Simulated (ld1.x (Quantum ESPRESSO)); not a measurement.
Re: pseudopotential generation

- system: rhenium (Re, Z = 75), core [Xe], reference valence 4f14 5d5.5 6s1.5 6p0, valence charge 21.
- method: TM potential, LDA (PZ), non-relativistic, made with ld1.x (Quantum ESPRESSO) 7.5

## Input file
```
 &input
   title='Re', zed=75., rel=0, dft='PZ', iswitch=3,
   config='[Xe] 4f14 5d5.5 6s1.5 6p0',
   nld=4, rlderiv=3.65, eminld=-6.0, emaxld=5.0, deld=0.02
 /
 &inputp
   pseudotype=2, tm=.true., lloc=0,
   nlcc=.false.,
   file_pseudopw='Re.UPF', file_wfcaegen='ae.wfc', file_wfcncgen='nc.wfc', file_beta='beta', file_chi='chi'
 /
4
6P  2  1   0.00   0.00  3.35  3.35  0.0
5D  3  2   5.50   0.00  1.60  1.60  0.0
4F  4  3  14.00   0.00  0.70  0.70  0.0
6S  1  0   1.50   0.00  2.75  2.75  0.0
 &test
   configts(1)='4f14 5d5.5 6s1.5 6p0'
 /
```

Command:
```bash
ld1.x < Re.in > Re.out
```

## Output
```
     Program LD1 v.7.5
     --------------------------- All-electron run ----------------------------

     Re

     atomic number is 75.00
     dft =PZ   lsd =0 sic =0 latt =0  beta=0.20 tr2=1.0E-14
     Exchange-correlation= PZ
                           (   1   1   0   0   0   0   0)
     mesh =1275 r(mesh) = 100.23444 a.u. xmin = -7.00 dx = 0.01250
     1 Ry =  13.60569312 eV

     n l     nl                  e(Ry)          e(Ha)          e(eV)
     1 0     1S 1( 2.00)     -4815.2201     -2407.6101    -65514.4076
     2 0     2S 1( 2.00)      -794.0604      -397.0302    -10803.7421
     2 1     2P 1( 6.00)      -761.8510      -380.9255    -10365.5106
     3 0     3S 1( 2.00)      -182.1841       -91.0920     -2478.7407
     3 1     3P 1( 6.00)      -167.1549       -83.5774     -2274.2577
     4 0     4S 1( 2.00)       -36.7941       -18.3971      -500.6096
     4 1     4P 1( 6.00)       -30.4764       -15.2382      -414.6529
     3 2     3D 1(10.00)      -139.0389       -69.5194     -1891.7205
     5 0     5S 1( 2.00)        -5.0259        -2.5129       -68.3804
     5 1     5P 1( 6.00)        -3.1583        -1.5792       -42.9709
     4 2     4D 1(10.00)       -18.9189        -9.4595      -257.4050
     4 3     4F 1(14.00)        -3.7356        -1.8678       -50.8260
     5 2     5D 1( 5.50)        -0.4392        -0.2196        -5.9761
     6 0     6S 1( 1.50)        -0.3434        -0.1717        -4.6720
     6 1     6P 1( 0.00)        -0.1006        -0.0503        -1.3683

     final scf error:  4.1E-15 reached in  27 iterations

     Etot =  -31560.480463 Ry,  -15780.240232 Ha, -429402.211997 eV

     Ekin =   31549.192804 Ry,   15774.596402 Ha,  429248.635570 eV
     Encl =  -75181.646648 Ry,  -37590.823324 Ha,-1022898.412780 eV
     Eh   =   12683.259576 Ry,    6341.629788 Ha,  172564.537589 eV
     Exc  =    -611.286195 Ry,    -305.643097 Ha,   -8316.972376 eV

     normalization and overlap integrals

     s(1S/1S) =  1.000000  <r> =   0.0202  <r2> =    0.0005  r(max) =   0.0133
     s(2S/2S) =  1.000000  <r> =   0.0853  <r2> =    0.0085  r(max) =   0.0730
     s(2P/2P) =  1.000000  <r> =   0.0721  <r2> =    0.0063  r(max) =   0.0568
     s(3S/3S) =  1.000000  <r> =   0.2165  <r2> =    0.0534  r(max) =   0.2009
     s(3P/3P) =  1.000000  <r> =   0.2065  <r2> =    0.0493  r(max) =   0.1887
     s(4S/4S) =  1.000000  <r> =   0.4816  <r2> =    0.2615  r(max) =   0.4527
     s(4P/4P) =  1.000000  <r> =   0.4880  <r2> =    0.2705  r(max) =   0.4527
     s(3D/3D) =  1.000000  <r> =   0.1809  <r2> =    0.0382  r(max) =   0.1488
     s(5S/5S) =  1.000000  <r> =   1.1378  <r2> =    1.4550  r(max) =   1.0202
     s(5P/5P) =  1.000000  <r> =   1.2568  <r2> =    1.7920  r(max) =   1.0997
     s(4D/4D) =  1.000000  <r> =   0.5026  <r2> =    0.2922  r(max) =   0.4471
     s(4F/4F) =  1.000000  <r> =   0.5638  <r2> =    0.3925  r(max) =   0.4096
     s(5D/5D) =  1.000000  <r> =   1.9027  <r2> =    4.3997  r(max) =   1.4120
     s(6S/6S) =  1.000000  <r> =   3.4845  <r2> =   13.9015  r(max) =   2.8792
     s(6P/6P) =  1.000000  <r> =   4.8958  <r2> =   28.1177  r(max) =   3.8382

     ------------------------ End of All-electron run ------------------------

     --------------------- Generating NC pseudopotential ---------------------

      Generating local pot.: lloc=0, matching radius rcloc =   2.7500

      Wfc   6P  rcut= 3.345  Using Troullier-Martins method

      Wfc   5D  rcut= 1.580  Using Troullier-Martins method

      Wfc   4F  rcut= 0.692  Using Troullier-Martins method

     ------------------- End of pseudopotential generation -------------------

     --------------------------- All-electron run ----------------------------

     Re

     atomic number is 75.00
     dft =PZ   lsd =0 sic =0 latt =0  beta=0.20 tr2=1.0E-14
     Exchange-correlation= PZ
                           (   1   1   0   0   0   0   0)
     mesh =1275 r(mesh) = 100.23444 a.u. xmin = -7.00 dx = 0.01250
     1 Ry =  13.60569312 eV

     n l     nl                  e(Ry)          e(Ha)          e(eV)
     1 0     1S 1( 2.00)     -4815.2201     -2407.6101    -65514.4076
     2 0     2S 1( 2.00)      -794.0604      -397.0302    -10803.7421
     2 1     2P 1( 6.00)      -761.8510      -380.9255    -10365.5106
     3 0     3S 1( 2.00)      -182.1841       -91.0920     -2478.7407
     3 1     3P 1( 6.00)      -167.1549       -83.5774     -2274.2577
     4 0     4S 1( 2.00)       -36.7941       -18.3971      -500.6096
     4 1     4P 1( 6.00)       -30.4764       -15.2382      -414.6529
     3 2     3D 1(10.00)      -139.0389       -69.5194     -1891.7205
     5 0     5S 1( 2.00)        -5.0259        -2.5129       -68.3804
     5 1     5P 1( 6.00)        -3.1583        -1.5792       -42.9709
     4 2     4D 1(10.00)       -18.9189        -9.4595      -257.4050
     4 3     4F 1(14.00)        -3.7356        -1.8678       -50.8260
     5 2     5D 1( 5.50)        -0.4392        -0.2196        -5.9761
     6 0     6S 1( 1.50)        -0.3434        -0.1717        -4.6720
     6 1     6P 1( 0.00)        -0.1006        -0.0503        -1.3683

     final scf error:  4.1E-15 reached in  27 iterations

     Etot =  -31560.480463 Ry,  -15780.240232 Ha, -429402.211997 eV

     Ekin =   31549.192804 Ry,   15774.596402 Ha,  429248.635570 eV
     Encl =  -75181.646648 Ry,  -37590.823324 Ha,-1022898.412780 eV
     Eh   =   12683.259576 Ry,    6341.629788 Ha,  172564.537589 eV
     Exc  =    -611.286195 Ry,    -305.643097 Ha,   -8316.972376 eV

     normalization and overlap integrals

     s(1S/1S) =  1.000000  <r> =   0.0202  <r2> =    0.0005  r(max) =   0.0133
     s(2S/2S) =  1.000000  <r> =   0.0853  <r2> =    0.0085  r(max) =   0.0730
     s(2P/2P) =  1.000000  <r> =   0.0721  <r2> =    0.0063  r(max) =   0.0568
     s(3S/3S) =  1.000000  <r> =   0.2165  <r2> =    0.0534  r(max) =   0.2009
     s(3P/3P) =  1.000000  <r> =   0.2065  <r2> =    0.0493  r(max) =   0.1887
     s(4S/4S) =  1.000000  <r> =   0.4816  <r2> =    0.2615  r(max) =   0.4527
     s(4P/4P) =  1.000000  <r> =   0.4880  <r2> =    0.2705  r(max) =   0.4527
     s(3D/3D) =  1.000000  <r> =   0.1809  <r2> =    0.0382  r(max) =   0.1488
     s(5S/5S) =  1.000000  <r> =   1.1378  <r2> =    1.4550  r(max) =   1.0202
     s(5P/5P) =  1.000000  <r> =   1.2568  <r2> =    1.7920  r(max) =   1.0997
     s(4D/4D) =  1.000000  <r> =   0.5026  <r2> =    0.2922  r(max) =   0.4471
     s(4F/4F) =  1.000000  <r> =   0.5638  <r2> =    0.3925  r(max) =   0.4096
     s(5D/5D) =  1.000000  <r> =   1.9027  <r2> =    4.3997  r(max) =   1.4120
     s(6S/6S) =  1.000000  <r> =   3.4845  <r2> =   13.9015  r(max) =   2.8792
     s(6P/6P) =  1.000000  <r> =   4.8958  <r2> =   28.1177  r(max) =   3.8382

     ------------------------ End of All-electron run ------------------------

     Computing logarithmic derivative in   3.62836

       Warning: n=4, l=3 expected 0 nodes, found 1
       Setting wfc to zero for this iteration
       (This warning will only be printed once per wavefunction)

 %%%%%%%%%%%%%%%%%%%%%%%%%%%%%%%%%%%%%%%%%%%%%%%%%%%%%%%%%%%%%%%%%%%%%%%%%%%%%%
     Error in routine run_pseudo (1):
     Errors in PS-KS equation
 %%%%%%%%%%%%%%%%%%%%%%%%%%%%%%%%%%%%%%%%%%%%%%%%%%%%%%%%%%%%%%%%%%%%%%%%%%%%%%

     stopping ...
```

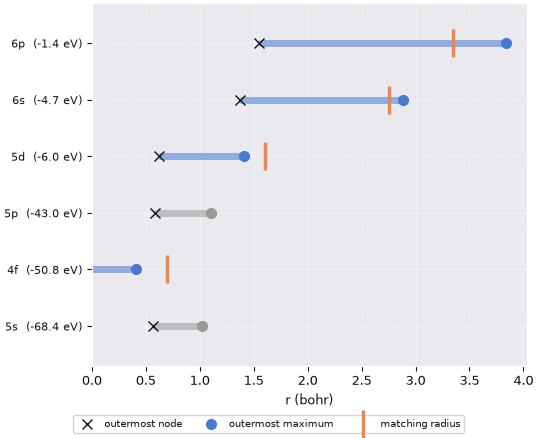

Fig. 1: Outer shells of the all-electron reference atom: each bar runs from the outermost node (or the nucleus) to the outermost maximum of u(r); the tick is the radius chosen for the pseudo-wave. Shells without a tick have no pseudo-wave of their own. Levels, nodes and maxima are from ld1.x, non-relativistic.

- Radii against the shells: 4f: 0.70 bohr, outside the maximum; 5d: 1.60 bohr, outside the maximum; 6s: 2.75 bohr, between node and maximum; 6p: 3.35 bohr, between node and maximum.

## Outcome

```
quantity                      value
 outcome        ended with an error
hardware  1 CPU thread, shared host
```

## What went wrong

The generator stopped with the message “run_pseudo: Errors in PS-KS equation”. In words: the pseudo-atom solver did not find the valence states with the expected number of nodes, which is the usual sign of a ghost state.

Cost: the run behind this lasted 0.32 s of wall time on one thread (processor not recorded).
